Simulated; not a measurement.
# Run report: ZrSiH₄OF₄, molecular dynamics (part 1 of 3)

- system: ZrSiH₄OF₄
- method: RHF/def2-SVP

It belongs to a series of runs on one base structure; here: dynamics from the highest image of the converged band. Figures and captions count atoms from 1; the log counts them from 0 in places.

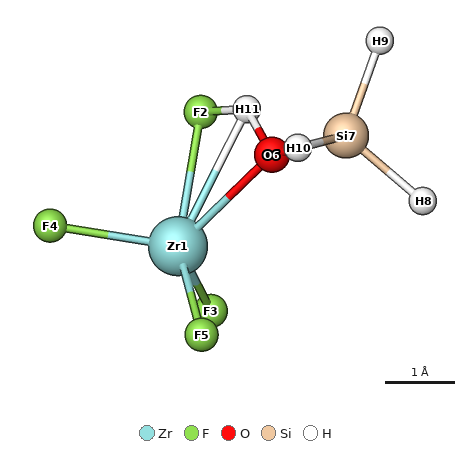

Fig. 1: The starting structure (ball-and-stick view, seen at a tilt; atoms are numbered from 1 in the order of the input). Sticks mark near contacts.

**Input file**
```yaml
crystal:
  periodic: [false, false, false]
  atoms:
    - { symbol: Zr, position_ang: [-0.148769, 0.1256, -0.182303] }
    - { symbol: F, position_ang: [-0.609599, 0.626152, 1.911918] }
    - { symbol: F, position_ang: [1.410409, -0.847768, 0.298618] }
    - { symbol: F, position_ang: [0.175909, 1.939016, -0.646886] }
    - { symbol: F, position_ang: [-0.598662, -0.648405, -1.865775] }
    - { symbol: O, position_ang: [-2.028606, -0.43413, 0.601051] }
    - { symbol: Si, position_ang: [-3.50975, -1.173405, 0.316244] }
    - { symbol: H, position_ang: [-3.284357, -2.604705, 0.042098] }
    - { symbol: H, position_ang: [-4.334149, -1.006329, 1.528857] }
    - { symbol: H, position_ang: [-4.151854, -0.521522, -0.839761] }
    - { symbol: H, position_ang: [-1.528275, 0.112699, 1.581239] }
basis:
  gaussian: { orbitals: def2-SVP }
hamiltonian:
  xc: hf
md:
  timestep: 0.5
  n_steps: 200
  ensemble: nve
  temperature: 100.0
  initial_velocities: maxwell_boltzmann
  seed: 2847
```

Launch command:
```bash
dft run input.yaml --threads 4 --pin off --max-ram 5120MiB --backend cpu --events-out ev --progress --plain --runs-dir out
```

**The program's output**
```
Engine: dft, aarch64-unknown-linux-gnu
Functional definition: HF
  exchange = exact_x
  correlation = 0
1438 factors; integrals over basis functions are off by at most 4.1e-4 eV
mean field evaluation 1: about -22042.2199 eV, gradient 6.2e1 eV
mean field evaluation 2: about -22042.3240 eV, gradient 6.2e1 eV
mean field evaluation 4: about -22049.3497 eV, gradient 2.9e0 eV
mean field evaluation 8: about -22049.4108 eV, gradient 1.1e-1 eV
mean field -22049.41086472 eV, -810.3009036509 hartree, gradient 8.7e-5 eV, S^2 0.000000; 0 other end points of the search recorded, 0 dependent functions left out
the calculation of the forces begins
reference -22049.41086472 eV, -810.3009036509 hartree; 37, 37 occupied and 102, 102 virtual orbitals, 1438 factors
md step     0: t =     0.00 fs  T =   100.0 K  F+E_penalty+E_count = -22049.41086472 eV  E_kin = 0.116334 eV  conserved = -22049.29453072 eV  (37 SCF iters)
these checks for a lower state are left out or cut short: starts, cluster_reference, orbital_swaps, neighbouring_geometries, increment
1438 factors; integrals over basis functions are off by at most 4.1e-4 eV
mean field evaluation 16: about -22049.4093 eV, gradient 1.9e-3 eV
mean field -22049.40932361 eV, -810.3008470163 hartree, gradient 1.2e-5 eV, S^2 0.000000; 0 other end points of the search recorded, 0 dependent functions left out
the calculation of the forces begins
reference -22049.40932361 eV, -810.3008470163 hartree; 37, 37 occupied and 102, 102 virtual orbitals, 1438 factors
md step     1: t =     0.50 fs  T =    98.7 K  F+E_penalty+E_count = -22049.40932361 eV  E_kin = 0.114805 eV  conserved = -22049.29451857 eV  (39 SCF iters)
[... from here on the SCF iterations and repeated set-up lines of each step are left out, up to the last step ...]
md step     2: t =     1.00 fs  T =    94.9 K  F+E_penalty+E_count = -22049.40492809 eV  E_kin = 0.110449 eV  conserved = -22049.29447890 eV  (39 SCF iters)
md step     3: t =     1.50 fs  T =    89.3 K  F+E_penalty+E_count = -22049.39831612 eV  E_kin = 0.103898 eV  conserved = -22049.29441794 eV  (39 SCF iters)
md step     4: t =     2.00 fs  T =    82.6 K  F+E_penalty+E_count = -22049.39045884 eV  E_kin = 0.096112 eV  conserved = -22049.29434698 eV  (39 SCF iters)
md step     5: t =     2.50 fs  T =    75.8 K  F+E_penalty+E_count = -22049.38248117 eV  E_kin = 0.088201 eV  conserved = -22049.29427999 eV  (39 SCF iters)
md step     6: t =     3.00 fs  T =    69.8 K  F+E_penalty+E_count = -22049.37544149 eV  E_kin = 0.081211 eV  conserved = -22049.29423058 eV  (39 SCF iters)
md step     7: t =     3.50 fs  T =    65.3 K  F+E_penalty+E_count = -22049.37011963 eV  E_kin = 0.075911 eV  conserved = -22049.29420848 eV  (39 SCF iters)
md step     8: t =     4.00 fs  T =    62.4 K  F+E_penalty+E_count = -22049.36686681 eV  E_kin = 0.072650 eV  conserved = -22049.29421656 eV  (39 SCF iters)
md step     9: t =     4.50 fs  T =    61.3 K  F+E_penalty+E_count = -22049.36555790 eV  E_kin = 0.071307 eV  conserved = -22049.29425071 eV  (39 SCF iters)
md step    10: t =     5.00 fs  T =    61.3 K  F+E_penalty+E_count = -22049.36565545 eV  E_kin = 0.071354 eV  conserved = -22049.29430106 eV  (39 SCF iters)
md step    11: t =     5.50 fs  T =    61.9 K  F+E_penalty+E_count = -22049.36636423 eV  E_kin = 0.072010 eV  conserved = -22049.29435472 eV  (38 SCF iters)
md step    12: t =     6.00 fs  T =    62.3 K  F+E_penalty+E_count = -22049.36683239 eV  E_kin = 0.072433 eV  conserved = -22049.29439933 eV  (39 SCF iters)
md step    13: t =     6.50 fs  T =    61.8 K  F+E_penalty+E_count = -22049.36634719 eV  E_kin = 0.071922 eV  conserved = -22049.29442547 eV  (39 SCF iters)
md step    14: t =     7.00 fs  T =    60.2 K  F+E_penalty+E_count = -22049.36448512 eV  E_kin = 0.070057 eV  conserved = -22049.29442809 eV  (39 SCF iters)
md step    15: t =     7.50 fs  T =    57.4 K  F+E_penalty+E_count = -22049.36119322 eV  E_kin = 0.066786 eV  conserved = -22049.29440697 eV  (39 SCF iters)
md step    16: t =     8.00 fs  T =    53.7 K  F+E_penalty+E_count = -22049.35679578 eV  E_kin = 0.062430 eV  conserved = -22049.29436581 eV  (39 SCF iters)
md step    17: t =     8.50 fs  T =    49.5 K  F+E_penalty+E_count = -22049.35193583 eV  E_kin = 0.057624 eV  conserved = -22049.29431171 eV  (39 SCF iters)
md step    18: t =     9.00 fs  T =    45.7 K  F+E_penalty+E_count = -22049.34746452 eV  E_kin = 0.053211 eV  conserved = -22049.29425349 eV  (39 SCF iters)
md step    19: t =     9.50 fs  T =    43.1 K  F+E_penalty+E_count = -22049.34430005 eV  E_kin = 0.050099 eV  conserved = -22049.29420116 eV  (62 SCF iters)
md step    20: t =    10.00 fs  T =    42.2 K  F+E_penalty+E_count = -22049.34327407 eV  E_kin = 0.049112 eV  conserved = -22049.29416231 eV  (39 SCF iters)
md step    21: t =    10.50 fs  T =    43.7 K  F+E_penalty+E_count = -22049.34499781 eV  E_kin = 0.050854 eV  conserved = -22049.29414366 eV  (39 SCF iters)
md step    22: t =    11.00 fs  T =    47.8 K  F+E_penalty+E_count = -22049.34976201 eV  E_kin = 0.055614 eV  conserved = -22049.29414781 eV  (39 SCF iters)
md step    23: t =    11.50 fs  T =    54.4 K  F+E_penalty+E_count = -22049.35749735 eV  E_kin = 0.063324 eV  conserved = -22049.29417316 eV  (39 SCF iters)
md step    24: t =    12.00 fs  T =    63.3 K  F+E_penalty+E_count = -22049.36780111 eV  E_kin = 0.073587 eV  conserved = -22049.29421372 eV  (39 SCF iters)
md step    25: t =    12.50 fs  T =    73.7 K  F+E_penalty+E_count = -22049.38002952 eV  E_kin = 0.085767 eV  conserved = -22049.29426279 eV  (39 SCF iters)
md step    26: t =    13.00 fs  T =    85.2 K  F+E_penalty+E_count = -22049.39342647 eV  E_kin = 0.099116 eV  conserved = -22049.29431010 eV  (39 SCF iters)
md step    27: t =    13.50 fs  T =    97.1 K  F+E_penalty+E_count = -22049.40727417 eV  E_kin = 0.112925 eV  conserved = -22049.29434917 eV  (39 SCF iters)
md step    28: t =    14.00 fs  T =   108.9 K  F+E_penalty+E_count = -22049.42100971 eV  E_kin = 0.126632 eV  conserved = -22049.29437779 eV  (39 SCF iters)
md step    29: t =    14.50 fs  T =   120.2 K  F+E_penalty+E_count = -22049.43427553 eV  E_kin = 0.139875 eV  conserved = -22049.29440050 eV  (39 SCF iters)
md step    30: t =    15.00 fs  T =   131.0 K  F+E_penalty+E_count = -22049.44686659 eV  E_kin = 0.152437 eV  conserved = -22049.29443006 eV  (39 SCF iters)
md step    31: t =    15.50 fs  T =   141.0 K  F+E_penalty+E_count = -22049.45856257 eV  E_kin = 0.164079 eV  conserved = -22049.29448387 eV  (39 SCF iters)
md step    32: t =    16.00 fs  T =   149.8 K  F+E_penalty+E_count = -22049.46889593 eV  E_kin = 0.174321 eV  conserved = -22049.29457488 eV  (39 SCF iters)
md step    33: t =    16.50 fs  T =   156.7 K  F+E_penalty+E_count = -22049.47699908 eV  E_kin = 0.182306 eV  conserved = -22049.29469267 eV  (39 SCF iters)
md step    34: t =    17.00 fs  T =   160.7 K  F+E_penalty+E_count = -22049.48178817 eV  E_kin = 0.187002 eV  conserved = -22049.29478620 eV  (39 SCF iters)
md step    35: t =    17.50 fs  T =   161.6 K  F+E_penalty+E_count = -22049.48272008 eV  E_kin = 0.187954 eV  conserved = -22049.29476653 eV  (39 SCF iters)
md step    36: t =    18.00 fs  T =   160.3 K  F+E_penalty+E_count = -22049.48102259 eV  E_kin = 0.186462 eV  conserved = -22049.29456033 eV  (39 SCF iters)
md step    37: t =    18.50 fs  T =   160.2 K  F+E_penalty+E_count = -22049.48056256 eV  E_kin = 0.186350 eV  conserved = -22049.29421271 eV  (38 SCF iters)
md step    38: t =    19.00 fs  T =   165.9 K  F+E_penalty+E_count = -22049.48694479 eV  E_kin = 0.193006 eV  conserved = -22049.29393884 eV  (39 SCF iters)
md step    39: t =    19.50 fs  T =   180.7 K  F+E_penalty+E_count = -22049.50427258 eV  E_kin = 0.210272 eV  conserved = -22049.29400016 eV  (39 SCF iters)
md step    40: t =    20.00 fs  T =   203.7 K  F+E_penalty+E_count = -22049.53144695 eV  E_kin = 0.236987 eV  conserved = -22049.29445987 eV  (39 SCF iters)
md step    41: t =    20.50 fs  T =   228.9 K  F+E_penalty+E_count = -22049.56140128 eV  E_kin = 0.266314 eV  conserved = -22049.29508737 eV  (39 SCF iters)
md step    42: t =    21.00 fs  T =   248.4 K  F+E_penalty+E_count = -22049.58453355 eV  E_kin = 0.288992 eV  conserved = -22049.29554190 eV  (39 SCF iters)
md step    43: t =    21.50 fs  T =   256.3 K  F+E_penalty+E_count = -22049.59376408 eV  E_kin = 0.298141 eV  conserved = -22049.29562301 eV  (39 SCF iters)
md step    44: t =    22.00 fs  T =   251.3 K  F+E_penalty+E_count = -22049.58764647 eV  E_kin = 0.292299 eV  conserved = -22049.29534708 eV  (39 SCF iters)
md step    45: t =    22.50 fs  T =   236.7 K  F+E_penalty+E_count = -22049.57028043 eV  E_kin = 0.275417 eV  conserved = -22049.29486322 eV  (39 SCF iters)
md step    46: t =    23.00 fs  T =   219.0 K  F+E_penalty+E_count = -22049.54912870 eV  E_kin = 0.254786 eV  conserved = -22049.29434312 eV  (39 SCF iters)
md step    47: t =    23.50 fs  T =   204.9 K  F+E_penalty+E_count = -22049.53234342 eV  E_kin = 0.238418 eV  conserved = -22049.29392590 eV  (39 SCF iters)
md step    48: t =    24.00 fs  T =   200.1 K  F+E_penalty+E_count = -22049.52651622 eV  E_kin = 0.232808 eV  conserved = -22049.29370826 eV  (39 SCF iters)
md step    49: t =    24.50 fs  T =   207.4 K  F+E_penalty+E_count = -22049.53507689 eV  E_kin = 0.241323 eV  conserved = -22049.29375342 eV  (39 SCF iters)
md step    50: t =    25.00 fs  T =   226.2 K  F+E_penalty+E_count = -22049.55729190 eV  E_kin = 0.263205 eV  conserved = -22049.29408698 eV  (39 SCF iters)
md step    51: t =    25.50 fs  T =   252.1 K  F+E_penalty+E_count = -22049.58795152 eV  E_kin = 0.293281 eV  conserved = -22049.29467015 eV  (64 SCF iters)
md step    52: t =    26.00 fs  T =   277.5 K  F+E_penalty+E_count = -22049.61816948 eV  E_kin = 0.322821 eV  conserved = -22049.29534866 eV  (39 SCF iters)
md step    53: t =    26.50 fs  T =   294.1 K  F+E_penalty+E_count = -22049.63800511 eV  E_kin = 0.342185 eV  conserved = -22049.29581984 eV  (39 SCF iters)
md step    54: t =    27.00 fs  T =   297.0 K  F+E_penalty+E_count = -22049.64121666 eV  E_kin = 0.345500 eV  conserved = -22049.29571665 eV  (39 SCF iters)
md step    55: t =    27.50 fs  T =   288.5 K  F+E_penalty+E_count = -22049.63055594 eV  E_kin = 0.335644 eV  conserved = -22049.29491222 eV  (39 SCF iters)
md step    56: t =    28.00 fs  T =   279.5 K  F+E_penalty+E_count = -22049.61904151 eV  E_kin = 0.325183 eV  conserved = -22049.29385808 eV  (39 SCF iters)
md step    57: t =    28.50 fs  T =   283.1 K  F+E_penalty+E_count = -22049.62277878 eV  E_kin = 0.329374 eV  conserved = -22049.29340488 eV  (39 SCF iters)
md step    58: t =    29.00 fs  T =   304.8 K  F+E_penalty+E_count = -22049.64854620 eV  E_kin = 0.354576 eV  conserved = -22049.29397029 eV  (40 SCF iters)
md step    59: t =    29.50 fs  T =   337.7 K  F+E_penalty+E_count = -22049.68788471 eV  E_kin = 0.392835 eV  conserved = -22049.29504982 eV  (39 SCF iters)
md step    60: t =    30.00 fs  T =   368.3 K  F+E_penalty+E_count = -22049.72429924 eV  E_kin = 0.428501 eV  conserved = -22049.29579812 eV  (39 SCF iters)
md step    61: t =    30.50 fs  T =   386.7 K  F+E_penalty+E_count = -22049.74567904 eV  E_kin = 0.449852 eV  conserved = -22049.29582716 eV  (39 SCF iters)
md step    62: t =    31.00 fs  T =   391.4 K  F+E_penalty+E_count = -22049.75059293 eV  E_kin = 0.455284 eV  conserved = -22049.29530860 eV  (39 SCF iters)
md step    63: t =    31.50 fs  T =   388.3 K  F+E_penalty+E_count = -22049.74628841 eV  E_kin = 0.451671 eV  conserved = -22049.29461776 eV  (39 SCF iters)
md step    64: t =    32.00 fs  T =   386.1 K  F+E_penalty+E_count = -22049.74316196 eV  E_kin = 0.449109 eV  conserved = -22049.29405300 eV  (39 SCF iters)
md step    65: t =    32.50 fs  T =   392.2 K  F+E_penalty+E_count = -22049.75000419 eV  E_kin = 0.456236 eV  conserved = -22049.29376770 eV  (39 SCF iters)
md step    66: t =    33.00 fs  T =   410.5 K  F+E_penalty+E_count = -22049.77134877 eV  E_kin = 0.477538 eV  conserved = -22049.29381105 eV  (39 SCF iters)
md step    67: t =    33.50 fs  T =   440.4 K  F+E_penalty+E_count = -22049.80652053 eV  E_kin = 0.512347 eV  conserved = -22049.29417326 eV  (39 SCF iters)
md step    68: t =    34.00 fs  T =   477.1 K  F+E_penalty+E_count = -22049.84977079 eV  E_kin = 0.554977 eV  conserved = -22049.29479368 eV  (39 SCF iters)
md step    69: t =    34.50 fs  T =   512.2 K  F+E_penalty+E_count = -22049.89138063 eV  E_kin = 0.595853 eV  conserved = -22049.29552780 eV  (39 SCF iters)
md step    70: t =    35.00 fs  T =   536.5 K  F+E_penalty+E_count = -22049.92017609 eV  E_kin = 0.624075 eV  conserved = -22049.29610135 eV  (39 SCF iters)
md step    71: t =    35.50 fs  T =   543.1 K  F+E_penalty+E_count = -22049.92795166 eV  E_kin = 0.631804 eV  conserved = -22049.29614787 eV  (39 SCF iters)
md step    72: t =    36.00 fs  T =   532.5 K  F+E_penalty+E_count = -22049.91496011 eV  E_kin = 0.619518 eV  conserved = -22049.29544186 eV  (39 SCF iters)
md step    73: t =    36.50 fs  T =   514.5 K  F+E_penalty+E_count = -22049.89278262 eV  E_kin = 0.598513 eV  conserved = -22049.29426963 eV  (39 SCF iters)
md step    74: t =    37.00 fs  T =   503.7 K  F+E_penalty+E_count = -22049.87946729 eV  E_kin = 0.586009 eV  conserved = -22049.29345798 eV  (39 SCF iters)
md step    75: t =    37.50 fs  T =   510.2 K  F+E_penalty+E_count = -22049.88724468 eV  E_kin = 0.593575 eV  conserved = -22049.29366939 eV  (39 SCF iters)
md step    76: t =    38.00 fs  T =   531.5 K  F+E_penalty+E_count = -22049.91302971 eV  E_kin = 0.618361 eV  conserved = -22049.29466865 eV  (39 SCF iters)
md step    77: t =    38.50 fs  T =   555.4 K  F+E_penalty+E_count = -22049.94172015 eV  E_kin = 0.646108 eV  conserved = -22049.29561209 eV  (39 SCF iters)
md step    78: t =    39.00 fs  T =   569.5 K  F+E_penalty+E_count = -22049.95843104 eV  E_kin = 0.662514 eV  conserved = -22049.29591676 eV  (39 SCF iters)
md step    79: t =    39.50 fs  T =   569.0 K  F+E_penalty+E_count = -22049.95753128 eV  E_kin = 0.661936 eV  conserved = -22049.29559507 eV  (39 SCF iters)
md step    80: t =    40.00 fs  T =   557.1 K  F+E_penalty+E_count = -22049.94310765 eV  E_kin = 0.648132 eV  conserved = -22049.29497603 eV  (39 SCF iters)
md step    81: t =    40.50 fs  T =   541.5 K  F+E_penalty+E_count = -22049.92429543 eV  E_kin = 0.629917 eV  conserved = -22049.29437876 eV  (39 SCF iters)
md step    82: t =    41.00 fs  T =   529.8 K  F+E_penalty+E_count = -22049.91030289 eV  E_kin = 0.616309 eV  conserved = -22049.29399374 eV  (39 SCF iters)
md step    83: t =    41.50 fs  T =   527.2 K  F+E_penalty+E_count = -22049.90719620 eV  E_kin = 0.613289 eV  conserved = -22049.29390700 eV  (39 SCF iters)
md step    84: t =    42.00 fs  T =   534.8 K  F+E_penalty+E_count = -22049.91634887 eV  E_kin = 0.622204 eV  conserved = -22049.29414437 eV  (64 SCF iters)
md step    85: t =    42.50 fs  T =   549.6 K  F+E_penalty+E_count = -22049.93400015 eV  E_kin = 0.639323 eV  conserved = -22049.29467727 eV  (39 SCF iters)
md step    86: t =    43.00 fs  T =   564.3 K  F+E_penalty+E_count = -22049.95185738 eV  E_kin = 0.656477 eV  conserved = -22049.29537989 eV  (39 SCF iters)
md step    87: t =    43.50 fs  T =   570.2 K  F+E_penalty+E_count = -22049.95935208 eV  E_kin = 0.663387 eV  conserved = -22049.29596546 eV  (39 SCF iters)
md step    88: t =    44.00 fs  T =   560.7 K  F+E_penalty+E_count = -22049.94829312 eV  E_kin = 0.652279 eV  conserved = -22049.29601446 eV  (39 SCF iters)
md step    89: t =    44.50 fs  T =   536.3 K  F+E_penalty+E_count = -22049.91912778 eV  E_kin = 0.623879 eV  conserved = -22049.29524833 eV  (39 SCF iters)
md step    90: t =    45.00 fs  T =   507.6 K  F+E_penalty+E_count = -22049.88447710 eV  E_kin = 0.590488 eV  conserved = -22049.29398909 eV  (39 SCF iters)
md step    91: t =    45.50 fs  T =   490.3 K  F+E_penalty+E_count = -22049.86362525 eV  E_kin = 0.570421 eV  conserved = -22049.29320383 eV  (39 SCF iters)
md step    92: t =    46.00 fs  T =   493.9 K  F+E_penalty+E_count = -22049.86824957 eV  E_kin = 0.574621 eV  conserved = -22049.29362826 eV  (39 SCF iters)
md step    93: t =    46.50 fs  T =   513.3 K  F+E_penalty+E_count = -22049.89201648 eV  E_kin = 0.597123 eV  conserved = -22049.29489306 eV  (39 SCF iters)
md step    94: t =    47.00 fs  T =   532.9 K  F+E_penalty+E_count = -22049.91585135 eV  E_kin = 0.619892 eV  conserved = -22049.29595888 eV  (39 SCF iters)
md step    95: t =    47.50 fs  T =   538.8 K  F+E_penalty+E_count = -22049.92300729 eV  E_kin = 0.626815 eV  conserved = -22049.29619274 eV  (39 SCF iters)
md step    96: t =    48.00 fs  T =   527.1 K  F+E_penalty+E_count = -22049.90893636 eV  E_kin = 0.613245 eV  conserved = -22049.29569104 eV  (39 SCF iters)
md step    97: t =    48.50 fs  T =   503.5 K  F+E_penalty+E_count = -22049.88057498 eV  E_kin = 0.585689 eV  conserved = -22049.29488619 eV  (39 SCF iters)
md step    98: t =    49.00 fs  T =   477.9 K  F+E_penalty+E_count = -22049.85006950 eV  E_kin = 0.555908 eV  conserved = -22049.29416180 eV  (39 SCF iters)
md step    99: t =    49.50 fs  T =   459.9 K  F+E_penalty+E_count = -22049.82871025 eV  E_kin = 0.534972 eV  conserved = -22049.29373832 eV  (39 SCF iters)
md step   100: t =    50.00 fs  T =   455.1 K  F+E_penalty+E_count = -22049.82319309 eV  E_kin = 0.529484 eV  conserved = -22049.29370948 eV  (39 SCF iters)
md step   101: t =    50.50 fs  T =   464.1 K  F+E_penalty+E_count = -22049.83395412 eV  E_kin = 0.539868 eV  conserved = -22049.29408627 eV  (39 SCF iters)
md step   102: t =    51.00 fs  T =   481.6 K  F+E_penalty+E_count = -22049.85502396 eV  E_kin = 0.560235 eV  conserved = -22049.29478878 eV  (39 SCF iters)
md step   103: t =    51.50 fs  T =   498.5 K  F+E_penalty+E_count = -22049.87553267 eV  E_kin = 0.579947 eV  conserved = -22049.29558576 eV  (38 SCF iters)
md step   104: t =    52.00 fs  T =   505.1 K  F+E_penalty+E_count = -22049.88364554 eV  E_kin = 0.587587 eV  conserved = -22049.29605819 eV  (39 SCF iters)
md step   105: t =    52.50 fs  T =   496.3 K  F+E_penalty+E_count = -22049.87316366 eV  E_kin = 0.577420 eV  conserved = -22049.29574359 eV  (39 SCF iters)
md step   106: t =    53.00 fs  T =   477.5 K  F+E_penalty+E_count = -22049.85012644 eV  E_kin = 0.555533 eV  conserved = -22049.29459379 eV  (39 SCF iters)
md step   107: t =    53.50 fs  T =   463.6 K  F+E_penalty+E_count = -22049.83266738 eV  E_kin = 0.539292 eV  conserved = -22049.29337503 eV  (39 SCF iters)
```

Timing: a run of the calculation behind this (11 atoms in its input) took 5.9 min (wall time) on 4 threads of Arm Neoverse V1, with a peak memory of 0.4 GiB. The host was shared, so the time is rough. The program was a development build.
